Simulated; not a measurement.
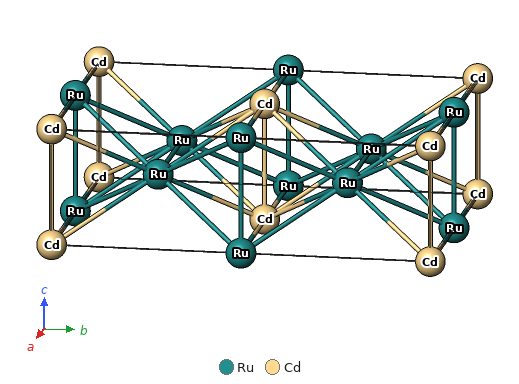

The image is a ball-and-stick drawing of a crystal, viewed slightly off an axis. The frame is the conventional unit cell; atoms at its boundary are shown with their periodic copies. Cell: a = 6.94 Å, b = 9.80 Å, c = 3.04 Å, α = 90.00°, β = 90.00°, γ = 90.00°.

About the cell: it is a generated cell, made by putting these elements into a known structure type (the compound may or may not exist in this form), and it is unrelaxed. It was the input of a calculation with the program.

### Caption:

Formula: CdRu3. The symmetry is that of Cmmm (No. 65), on a base-centred orthorhombic lattice. One cell contains 2 Cd, 6 Ru, 8 atoms in all. Taking every contact within bonding distance, one finds Cd 12 and Ru 12.

Computational set-up: unnamed code, DFT, PAW plane waves, PBEsol, spin-orbit, a kinetic-energy cutoff of 420 eV, k-points about 0.28 Å⁻¹ apart, Fermi-Dirac smearing of 0.055 eV, no moments seeded, so the run stays non-magnetic, spinor wavefunctions.

### Does it come out as a metal, or with a gap?

A metal: bands cross the Fermi level.

### How charged are the atoms, by the Bader scheme?

Cd +0.28 e; Ru -0.10 to -0.07 e.

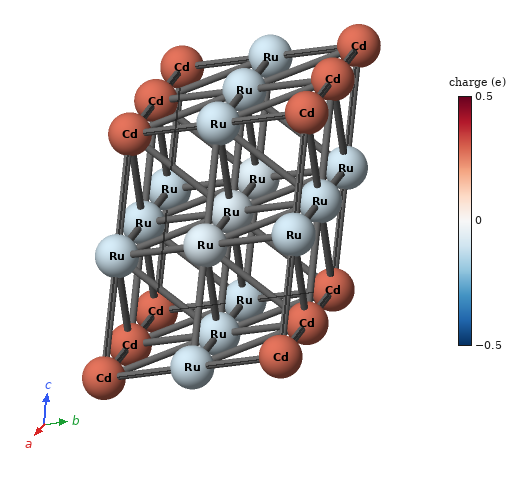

The atoms coloured by those charges. The run's cell of 8 atoms is drawn, so axes and origin can differ from the first picture.

### Is the structure in equilibrium?

No. All forces vanish to within 0.01 eV/Å. The pressure is -31.4 GPa, so the cell would contract.

Time and hardware: the run behind this (8 atoms in its input) took 4.1 min (wall time) on 4 threads (processor not recorded). The program was a development build.
